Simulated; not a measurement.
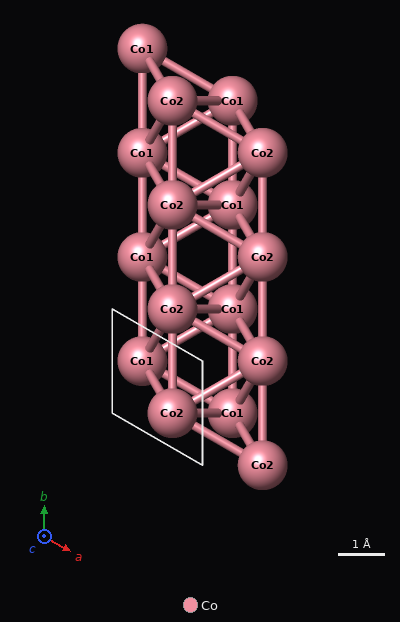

Figure 1. The structure (ball-and-stick view of the cell of the calculation, repeated 2 × 4 × 1, along the c axis; atoms are numbered from 1 in the order of the input).

## Single-point calculation of Co

- system: Co (P6₃/mmc, 2 atoms in the cell)
- method: DFT, PBEsol, all-electron LAPW, Ueff = 8 eV on Co d

The run did not end well. Figures and captions count atoms from 1; the log counts them from 0 in places.

## The input
```yaml
crystal:
  lattice:
    - [2.2822408169, 0.0, 0.0]
    - [-1.1411204085, 1.976478525, 0.0]
    - [0.0, 0.0, 3.68193627]
  atoms:
    - { symbol: Co, position: [0.3333333333, 0.6666666667, 0.25], spin: 1.7 }
    - { symbol: Co, position: [0.6666666667, 0.3333333333, 0.75], spin: 1.7 }
magnetization:
  spin_polarized: true
kpoints:
  mp_grid: { grid: [17, 17, 9] }
scf:
  occupations: { method: fermi_dirac, width: 0.1 }
  n_extra_bands: 8
hamiltonian:
  xc: pbesol
  pseudopotentials: { kind: all_electron, lapw: { basis_error: 0.001 } }
  hubbard: { sites: [{ species: Co, l: d, u_eff: 8.0 }], double_counting: fll }
output:
  forces: true
  stress: true
  eigenvalues: true
  populations: true
```

Launch command:
```bash
dft run input.yaml --threads 1 --pin off --max-ram 3072MiB --backend cpu --events-out ev --progress --plain --runs-dir out
```

## The program's output
```
Co: projections on atomic orbitals take those of the free atom 1s2 2s2 2p6 3s2 3p6 3d7 4s2, of charge +0.00 (hamiltonian.pseudopotentials.projection_atoms)
LAPW: plane waves up to 10.038 Å⁻¹, error target 1.0e-3 eV per atom; small_component_spin mean_spin; Co in spheres of 1.132 Å, 17 of its electrons in bands, Dirac shells [] (how accurate: hamiltonian.pseudopotentials.lapw.basis_error, Limitations)
scf.n_extra_bands = 8 over 17 filled bands (N_el = 34.0): the run solves 25 bands
Engine: dft, aarch64-unknown-linux-gnu
Pseudopotentials: kind: all_electron
Pseudopotential: Co, LAPW, valence charge 17, lapw/all_electron/scalar/gaussian/Co, Koelling and Harmon's equation, gaussian nucleus
Functional definition: PBEsol
  exchange = pbesol_x
  correlation = pbesol_c
Crystal: 2 atoms, lattice volume = 16.608 Å³
Basis set: ecut = 383.8676834105875 eV, 287 PW (Γ), exchange–correlation at level 2
Bands: 25, of which v1, the nominal top of the filled ones, is band 17 counted from 1 (16 counted from 0)
Symmetry: 24 space group operations
Space group: P63/mmc (ITA 194), of the structure as read, at distance tolerance 2.6e-5 Å
Magnetic group: BNS 194.263 (UNI 1493), of the structure as read, at distance tolerance 2.6e-5 Å
k-points: 165 of 2601
Non-local potential: Co, projectors of the file, none
Initial density: superposition of atomic densities (chi_scale 0.1, normalization cell)
Starting moments: Σ|m| = 3.4 μB on 2 of 2 sites
Initial wavefunctions: plane waves of lowest kinetic energy (no species holds an atomic orbital)
Functional: x = pbesol(κ = 0.804, μ = 0.12345679012345678), c = pbesol(β = 0.046)
iter 1 solved again at ethr=3.73e-5 eV; its pass at ethr=1.00e-1 eV (dr2=1.27e-2 eV) is discarded
SCF iter   1: F=—  HF=-75756.213488 eV  |F-HF|=—  |Δ(HF+E_count)|=         —  Δρ=1.71e-2 (↑1.05e-2 ↓1.71e-2)  dr2=1.28e-2  dr2_m=2.48e-2  M=3.366 μB ∫|m|=3.565 μB  β_m=1.00  ethr=3.73e-5  ⟨swp⟩=3.3  Hψ=62575  notcnv=0
preconditioner: auto → none  [metal: Δε(μ)=0.003 eV  Ē_g=16.486 eV  σ=0.100 eV  W_gap=0.01  n_scr=2 (ndim 8)  ℏωp=38.7 eV  f_vac=0.000  D(μ)=1.12/eV (n_scr^D=10)  sad-step TF]
SCF iter   2: F=—  HF=-75756.715020 eV  |F-HF|=—  |Δ(HF+E_count)|=   5.02e-1  Δρ=5.10e-3 (↑5.10e-3 ↓5.08e-3)  dr2=9.00e-3  dr2_m=1.20e-3  M=3.332 μB ∫|m|=3.709 μB  β_m=1.00  ethr=3.73e-5  ⟨swp⟩=3.0  Hψ=26488  notcnv=0
SCF iter   3: F=—  HF=-75756.910956 eV  |F-HF|=—  |Δ(HF+E_count)|=   1.96e-1  Δρ=3.06e-3 (↑3.06e-3 ↓2.99e-3)  dr2=4.33e-3  dr2_m=6.25e-5  M=3.323 μB ∫|m|=3.744 μB  β_m=1.00  ethr=2.65e-5  ⟨swp⟩=2.0  Hψ=21653  notcnv=0
iter 4 solved again at ethr=2.12e-7 eV; its pass at ethr=1.27e-5 eV (dr2=7.19e-5 eV) is discarded
SCF iter   4: F=—  HF=-75757.004916 eV  |F-HF|=—  |Δ(HF+E_count)|=   9.40e-2  Δρ=7.62e-4 (↑4.21e-4 ↓7.62e-4)  dr2=7.18e-5  dr2_m=6.13e-6  M=3.322 μB ∫|m|=3.754 μB  β_m=1.00  ethr=2.12e-7  ⟨swp⟩=2.1  Hψ=37626  notcnv=0
SCF iter   5: F=—  HF=-75757.050714 eV  |F-HF|=—  |Δ(HF+E_count)|=   4.58e-2  Δρ=6.78e-4 (↑3.92e-4 ↓6.78e-4)  dr2=7.17e-5  dr2_m=9.21e-6  M=3.316 μB ∫|m|=3.745 μB  β_m=0.30  ethr=2.11e-7  ⟨swp⟩=3.0  Hψ=24761  notcnv=0
SCF iter   6: F=—  HF=-75757.075394 eV  |F-HF|=—  |Δ(HF+E_count)|=   2.47e-2  Δρ=7.13e-4 (↑3.55e-4 ↓7.13e-4)  dr2=6.30e-5  dr2_m=1.25e-5  M=3.313 μB ∫|m|=3.740 μB  β_m=0.30  ethr=2.11e-7  ⟨swp⟩=3.0  Hψ=24365  notcnv=0
SCF iter   7: F=—  HF=-75757.087748 eV  |F-HF|=—  |Δ(HF+E_count)|=   1.24e-2  Δρ=5.06e-4 (↑2.14e-4 ↓5.06e-4)  dr2=2.05e-5  dr2_m=1.07e-5  M=3.312 μB ∫|m|=3.738 μB  β_m=0.30  ethr=1.85e-7  ⟨swp⟩=3.0  Hψ=23597  notcnv=0
SCF iter   8: F=—  HF=-75757.094224 eV  |F-HF|=—  |Δ(HF+E_count)|=   6.48e-3  Δρ=4.00e-4 (↑1.69e-4 ↓4.00e-4)  dr2=8.26e-6  dr2_m=9.35e-6  M=3.311 μB ∫|m|=3.736 μB  β_m=0.30  ethr=6.03e-8  ⟨swp⟩=3.0  Hψ=24042  notcnv=0
SCF iter   9: F=—  HF=-75757.097805 eV  |F-HF|=—  |Δ(HF+E_count)|=   3.58e-3  Δρ=3.81e-4 (↑3.81e-4 ↓1.89e-4)  dr2=1.41e-5  dr2_m=5.93e-6  M=3.311 μB ∫|m|=3.735 μB  β_m=0.30  ethr=2.43e-8  ⟨swp⟩=3.0  Hψ=24796  notcnv=0
SCF iter  10: F=—  HF=-75757.099852 eV  |F-HF|=—  |Δ(HF+E_count)|=   2.05e-3  Δρ=4.75e-4 (↑1.54e-4 ↓4.75e-4)  dr2=1.84e-5  dr2_m=8.72e-6  M=3.309 μB ∫|m|=3.732 μB  β_m=0.30  ethr=2.43e-8  ⟨swp⟩=3.0  Hψ=24808  notcnv=0
SCF iter  11: F=—  HF=-75757.101405 eV  |F-HF|=—  |Δ(HF+E_count)|=   1.55e-3  Δρ=6.34e-4 (↑2.49e-4 ↓6.34e-4)  dr2=4.68e-5  dr2_m=8.63e-6  M=3.309 μB ∫|m|=3.729 μB  β_m=0.30  ethr=2.43e-8  ⟨swp⟩=3.0  Hψ=23662  notcnv=0
SCF iter  12: F=—  HF=-75757.102371 eV  |F-HF|=—  |Δ(HF+E_count)|=   9.66e-4  Δρ=4.94e-4 (↑1.26e-4 ↓4.94e-4)  dr2=2.20e-5  dr2_m=6.95e-6  M=3.309 μB ∫|m|=3.729 μB  β_m=0.30  ethr=2.43e-8  ⟨swp⟩=3.0  Hψ=23298  notcnv=0
SCF iter  13: F=—  HF=-75757.103348 eV  |F-HF|=—  |Δ(HF+E_count)|=   9.77e-4  Δρ=5.40e-4 (↑1.40e-4 ↓5.40e-4)  dr2=2.79e-5  dr2_m=6.97e-6  M=3.309 μB ∫|m|=3.728 μB  β_m=0.30  ethr=2.43e-8  ⟨swp⟩=2.5  Hψ=22546  notcnv=0
Mixer restart at iter 13: flushing history
spin-set hold released at iteration 13 (site moments contracting): the magnetisation degrees of freedom join the quasi-Newton model from the next iteration; the mixer history was flushed
SCF iter  14: F=—  HF=-75757.104235 eV  |F-HF|=—  |Δ(HF+E_count)|=   8.87e-4  Δρ=4.71e-4 (↑5.65e-5 ↓4.71e-4)  dr2=1.50e-5  dr2_m=6.76e-6  M=3.309 μB ∫|m|=3.728 μB  β_m=0.65  ethr=2.43e-8  ⟨swp⟩=2.8  Hψ=22998  notcnv=0
SCF iter  15: F=—  HF=-75757.106599 eV  |F-HF|=—  |Δ(HF+E_count)|=   2.36e-3  Δρ=4.82e-4 (↑2.21e-5 ↓4.82e-4)  dr2=1.21e-5  dr2_m=8.56e-6  M=3.310 μB ∫|m|=3.727 μB  β_m=0.82  ethr=2.43e-8  ⟨swp⟩=3.0  Hψ=24013  notcnv=0
SCF iter  16: F=—  HF=-75757.110458 eV  |F-HF|=—  |Δ(HF+E_count)|=   3.86e-3  Δρ=5.56e-4 (↑5.34e-5 ↓5.56e-4)  dr2=1.56e-5  dr2_m=1.25e-5  M=3.311 μB ∫|m|=3.726 μB  β_m=0.16  ethr=2.43e-8  ⟨swp⟩=3.0  Hψ=24311  notcnv=0
SCF iter  17: F=—  HF=-75757.106980 eV  |F-HF|=—  |Δ(HF+E_count)|=   3.48e-3  Δρ=4.20e-4 (↑1.04e-4 ↓4.20e-4)  dr2=4.82e-6  dr2_m=9.54e-6  M=3.310 μB ∫|m|=3.726 μB  β_m=0.38  ethr=2.43e-8  ⟨swp⟩=3.0  Hψ=23747  notcnv=0
SCF iter  18: F=—  HF=-75757.100873 eV  |F-HF|=—  |Δ(HF+E_count)|=   6.11e-3  Δρ=2.56e-4 (↑8.78e-5 ↓2.56e-4)  dr2=1.64e-6  dr2_m=3.73e-6  M=3.307 μB ∫|m|=3.726 μB  β_m=0.98  ethr=1.42e-8  ⟨swp⟩=3.2  Hψ=26292  notcnv=0
SCF iter  19: F=—  HF=-75757.096223 eV  |F-HF|=—  |Δ(HF+E_count)|=   4.65e-3  Δρ=2.99e-4 (↑2.23e-5 ↓2.99e-4)  dr2=9.60e-6  dr2_m=3.52e-6  M=3.302 μB ∫|m|=3.724 μB  β_m=0.99  ethr=4.83e-9  ⟨swp⟩=3.9  Hψ=28887  notcnv=0
SCF iter  20: F=—  HF=-75757.095996 eV  |F-HF|=—  |Δ(HF+E_count)|=   2.26e-4  Δρ=2.71e-4 (↑2.24e-5 ↓2.71e-4)  dr2=7.68e-6  dr2_m=3.05e-6  M=3.302 μB ∫|m|=3.723 μB  β_m=0.99  ethr=4.83e-9  ⟨swp⟩=3.0  Hψ=23307  notcnv=0
SCF iter  21: F=—  HF=-75757.095992 eV  |F-HF|=—  |Δ(HF+E_count)|=   4.04e-6  Δρ=2.37e-4 (↑1.67e-5 ↓2.37e-4)  dr2=7.30e-6  dr2_m=1.87e-6  M=3.301 μB ∫|m|=3.722 μB  β_m=0.75  ethr=4.83e-9  ⟨swp⟩=3.0  Hψ=25056  notcnv=0
SCF iter  22: F=—  HF=-75757.096408 eV  |F-HF|=—  |Δ(HF+E_count)|=   4.16e-4  Δρ=1.16e-4 (↑9.00e-6 ↓1.16e-4)  dr2=1.58e-6  dr2_m=4.50e-7  M=3.301 μB ∫|m|=3.722 μB  β_m=0.94  ethr=4.83e-9  ⟨swp⟩=3.5  Hψ=27199  notcnv=0
SCF iter  23: F=—  HF=-75757.096598 eV  |F-HF|=—  |Δ(HF+E_count)|=   1.90e-4  Δρ=1.40e-5 (↑6.48e-6 ↓1.40e-5)  dr2=1.88e-8  dr2_m=9.23e-9  M=3.302 μB ∫|m|=3.722 μB  β_m=0.97  ethr=4.66e-9  ⟨swp⟩=3.6  Hψ=27763  notcnv=0
SCF iter  24: F=—  HF=-75757.096597 eV  |F-HF|=—  |Δ(HF+E_count)|=   8.12e-7  Δρ=2.26e-5 (↑2.05e-6 ↓2.26e-5)  dr2=5.20e-8  dr2_m=2.26e-8  M=3.302 μB ∫|m|=3.722 μB  β_m=0.99  ethr=5.52e-11  ⟨swp⟩=4.0  Hψ=30785  notcnv=0
SCF iter  25: F=—  HF=-75757.096600 eV  |F-HF|=—  |Δ(HF+E_count)|=   2.53e-6  Δρ=8.67e-6 (↑5.89e-7 ↓8.67e-6)  dr2=7.83e-9  dr2_m=3.02e-9  M=3.302 μB ∫|m|=3.722 μB  β_m=0.93  ethr=5.52e-11  ⟨swp⟩=3.4  Hψ=26596  notcnv=0
SCF iter  26: F=-75757.096600 eV  HF=-75757.096600 eV  |F-HF|=1.31e-10  |Δ(HF+E_count)|=   5.33e-7  Δρ=8.76e-7 (↑1.93e-7 ↓8.76e-7)  dr2=3.83e-11  dr2_m=4.04e-11  M=3.302 μB ∫|m|=3.722 μB  ethr=2.30e-11  ⟨swp⟩=3.3  Hψ=26796  notcnv=0
SCF 1 converged in 26 iterations: F = -75757.096600 eV  dr2 = 3.83e-11
Following the negative reading down, search 1: the free energy F (with its fill's electron-count term) along its direction. At the converged state itself: F - F(close) = +2.603e-8 eV
  point 1 (+, 4.0e-4 eV away): F - F(close) = -7.804e-5 eV
  point 2 (+, 1.6e-3 eV away): F - F(close) = -3.145e-4 eV
  point 3 (+, 6.4e-3 eV away): F - F(close) = -1.277e-3 eV
  point 4 (+, 2.6e-2 eV away): F - F(close) = -5.305e-3 eV
  point 5 (+, 1.0e-1 eV away): F - F(close) = -2.337e-2 eV
  point 6 (+, 4.1e-1 eV away): F - F(close) = -1.145e-1 eV
  point 7 (+, 1.6e0 eV away): F - F(close) = -3.022e-1 eV
  point 8 (+, 6.6e0 eV away): F - F(close) = -2.737e-1 eV
  point 9 (-, 1.0e-1 eV away): F - F(close) = -2.155e-2 eV
  point 10 (-, 4.1e-1 eV away): F - F(close) = -8.265e-2 eV
  point 11 (-, 1.6e0 eV away): F - F(close) = -2.613e-1 eV
  point 12 (-, 6.6e0 eV away): F - F(close) = -6.957e-1 eV
  point 13 (-, 2.6e1 eV away): F - F(close) = -2.932e-2 eV
Initial density: handed on by an earlier stage of this run
Starting moments: Σ|m| = 3.4 μB on 2 of 2 sites; this step starts from the density that it was given
Initial wavefunctions: those handed on with the density
iter 1 solved again at ethr=1.83e-5 eV; its pass at ethr=1.00e-1 eV (dr2=6.23e-3 eV) is discarded
SCF iter   1: F=—  HF=-75758.109220 eV  |F-HF|=—  |Δ(HF+E_count)|=         —  Δρ=7.87e-3 (↑7.87e-3 ↓3.42e-3)  dr2=6.28e-3  dr2_m=2.19e-3  M=3.524 μB ∫|m|=3.708 μB  β_m=0.30  ethr=1.83e-5  ⟨swp⟩=3.2  Hψ=43280  notcnv=0
preconditioner: auto → none  [metal: Δε(μ)=0.031 eV  Ē_g=17.542 eV  σ=0.100 eV  W_gap=0.08  n_scr=2 (ndim 8)  ℏωp=38.7 eV  f_vac=0.000  D(μ)=0.85/eV (n_scr^D=2)]
SCF iter   2: F=—  HF=-75758.061440 eV  |F-HF|=—  |Δ(HF+E_count)|=         —  Δρ=5.15e-3 (↑4.84e-3 ↓5.15e-3)  dr2=9.91e-4  dr2_m=3.46e-3  M=3.452 μB ∫|m|=3.638 μB  β_m=0.34  ethr=1.83e-5  ⟨swp⟩=3.0  Hψ=23513  notcnv=0
the basis was enlarged: its passes take 3.9 MiB over the memory plan, 2 of 2 planned eigensolver slots
SCF iter   3: F=—  HF=-75758.086209 eV  |F-HF|=—  |Δ(HF+E_count)|=   2.48e-2  Δρ=4.24e-3 (↑3.79e-3 ↓4.24e-3)  dr2=3.18e-4  dr2_m=2.34e-3  M=3.434 μB ∫|m|=3.615 μB  β_m=0.12  ethr=2.91e-6  ⟨swp⟩=2.1  Hψ=21581  notcnv=0
SCF iter   4: F=—  HF=-75758.104624 eV  |F-HF|=—  |Δ(HF+E_count)|=   1.84e-2  Δρ=3.05e-3 (↑3.05e-3 ↓2.99e-3)  dr2=1.05e-4  dr2_m=1.35e-3  M=3.422 μB ∫|m|=3.597 μB  β_m=0.50  ethr=9.36e-7  ⟨swp⟩=2.9  Hψ=22384  notcnv=0
SCF iter   5: F=—  HF=-75758.131208 eV  |F-HF|=—  |Δ(HF+E_count)|=   2.66e-2  Δρ=8.59e-4 (↑6.79e-4 ↓8.59e-4)  dr2=5.25e-5  dr2_m=7.21e-5  M=3.383 μB ∫|m|=3.530 μB  β_m=0.59  ethr=3.10e-7  ⟨swp⟩=3.0  Hψ=25136  notcnv=0
iter 6 solved again at ethr=7.40e-9 eV; its pass at ethr=1.55e-7 eV (dr2=2.51e-6 eV) is discarded
SCF iter   6: F=—  HF=-75758.131437 eV  |F-HF|=—  |Δ(HF+E_count)|=   2.29e-4  Δρ=2.72e-4 (↑2.49e-4 ↓2.72e-4)  dr2=2.52e-6  dr2_m=9.35e-6  M=3.385 μB ∫|m|=3.533 μB  β_m=0.80  ethr=7.40e-9  ⟨swp⟩=2.0  Hψ=37395  notcnv=0
SCF iter   7: F=—  HF=-75758.131469 eV  |F-HF|=—  |Δ(HF+E_count)|=   3.14e-5  Δρ=3.49e-5 (↑2.38e-5 ↓3.49e-5)  dr2=2.43e-8  dr2_m=1.26e-7  M=3.386 μB ∫|m|=3.534 μB  β_m=0.86  ethr=7.40e-9  ⟨swp⟩=3.0  Hψ=24359  notcnv=0
SCF iter   8: F=—  HF=-75758.131470 eV  |F-HF|=—  |Δ(HF+E_count)|=   1.35e-6  Δρ=8.69e-6 (↑5.65e-6 ↓8.69e-6)  dr2=2.27e-9  dr2_m=7.20e-9  M=3.386 μB ∫|m|=3.533 μB  β_m=0.93  ethr=7.16e-11  ⟨swp⟩=3.0  Hψ=24543  notcnv=0
SCF iter   9: F=-75758.131470 eV  HF=-75758.131470 eV  |F-HF|=4.07e-10  |Δ(HF+E_count)|=   1.27e-8  Δρ=1.38e-6 (↑9.14e-7 ↓1.38e-6)  dr2=1.29e-10  dr2_m=1.62e-10  M=3.386 μB ∫|m|=3.533 μB  ethr=6.68e-12  ⟨swp⟩=3.0  Hψ=24064  notcnv=0
SCF 2 converged in 9 iterations: F = -75758.131470 eV  dr2 = 1.29e-10
Step cancelled. What follows is not a result of the run: it is the report of the last solve that finished, which converged after 9 SCF iterations.
Magnetization: 3.3856 μB (18.6928 up, 15.3072 down)
Absolute magnetization: 3.5332 μB (∫|ρ↑−ρ↓|)
Spin contamination: 0.1037 ħ² per cell (⟨S²⟩ above its minimum at these occupations)
Per-site moments (μB) at R_I (Å): [(1.7108695211840033, 1.1319641377698744), (1.7108695211840033, 1.1319641377698744)]
Free energy (F): -75758.131470 eV
Harris-Foulkes:  -75758.131470 eV  (|F-HF|=4.07e-10)
Internal energy: -75758.115395 eV  (E = F + TS)
E sigma→0 (E₀):  -75758.123432 eV
Entropy (-TS):   -0.016075 eV (-8.038 meV/atom)
Fermi energy:    25.908903 eV
--- Per-component energies (eV) ---
  E_band       = -273.196792
  E_kinetic    = 76936.674569
  E_xc         = -3193.966352
  E_hubbard    = 5.416200  (on-site DFT+U / exact-exchange correction)
  E_vhub       = -52.604145  (the Hubbard potential's part of the band-sum identity)
  E_electrostatic = -149506.239812  (all electrons and nuclei)
  E_smearing   = -0.016075  (= −TS)
  E_closure    = 0.000000  (closes the sum)
  E_atoms      = -75750.878730  (free atoms, spherical and without spin; not in F)
  Σ components = -75758.131470   (vs F -75758.131470, Δ=0.00e0)
  Basis errors (estimates in eV, not in F): energy 2.4e-4 per atom: plane waves 2.0e-4 (1.0e-4 summed), levels above the bands 2.4e-87, relativity 3.0e-8, radial functions 4.0e-5, core shells 2.0e-8; eigenvalues (radial functions only) 4.0e-6; not estimated: angular momenta, meshes, grids; target (lapw.basis_error) 1.0e-3; muffin-tin radii Co 1.132 Å
--- Forces (eV/Å), atoms counted from 1 ---
  atom   1  Co     0.00000000    -0.00000000     0.00000000
  atom   2  Co    -0.00000000     0.00000000     0.00000000
  max |Σ_I F_I| component: 2.78e-17 eV/Å
--- Stress (GPa, compression-positive) ---
      133.157514       0.000000       0.000000
        0.000000     133.157514       0.000000
        0.000000       0.000000     192.942701
  P = ⅓ Tr σ = 153.0859 GPa (1530.859 kbar)
--- Band table (eV; the first three rows and the last of 330) ---
  k-point 0 ↑: bands = ["-69.0228", "-68.8593", "-33.7445", "-32.8755", "-31.6695", "-31.6695", "-31.5433", "-31.5433", "15.1280", "16.4421", "19.8358", "20.0844", "20.0844", "20.4767", "20.4767", "21.0412", "21.0412", "21.8493", "21.8493", "25.2845", "35.3241", "49.8032", "53.6131", "53.8145", "55.3450"]
  k-point 1 ↑: bands = ["-69.0168", "-68.8629", "-33.7192", "-32.9027", "-31.6658", "-31.6658", "-31.5471", "-31.5471", "15.2848", "16.5000", "19.7760", "19.9643", "19.9643", "20.6717", "20.6717", "20.9013", "20.9013", "21.9258", "21.9258", "24.6654", "36.1237", "49.6533", "53.1615", "53.4479", "55.4075"]
  k-point 2 ↑: bands = ["-68.9997", "-68.8738", "-33.6462", "-32.9807", "-31.6549", "-31.6549", "-31.5581", "-31.5581", "15.7340", "16.6768", "19.6224", "19.8321", "19.8321", "20.6098", "20.6098", "21.0183", "21.0183", "22.0313", "22.0313", "23.3046", "38.0112", "49.1773", "51.9562", "52.6156", "55.5913"]
  k-point 164 ↓: bands = ["-66.7343", "-66.7311", "-30.8318", "-30.8228", "-30.3553", "-30.3051", "-30.1803", "-30.1732", "20.7320", "20.9192", "21.2257", "21.5806", "21.9221", "22.0185", "26.9567", "27.8434", "28.1663", "28.2240", "34.0026", "34.0097", "36.6592", "37.4970", "40.1284", "40.4725", "51.7534"]
End of that report.
Error: SIGTERM received: cancelled by the caller after 14 completed passes of a stability check
```

## What the run reported

| quantity | value |
| --- | --- |
| outcome | stopped at the time limit |
| space group (tolerance 0.01 Å) | P6₃/mmc (194) |
| hardware | 1 thread of Arm Neoverse V2, 24 GiB of memory available, shared host |
| wall time | 7.1 min |
| peak memory | 0.95 GiB |

## Diagnosis

Settings chosen away from the usual ones: hamiltonian.hubbard = {"sites": [{"species": "Co", "l": "d", "u_eff": 8.0}], "double_counting": "fll"}, scf.n_extra_bands = 8. The run was cut off by its time limit, so the output is incomplete. The program warns: cancelled by the caller after 14 completed passes of a stability check.
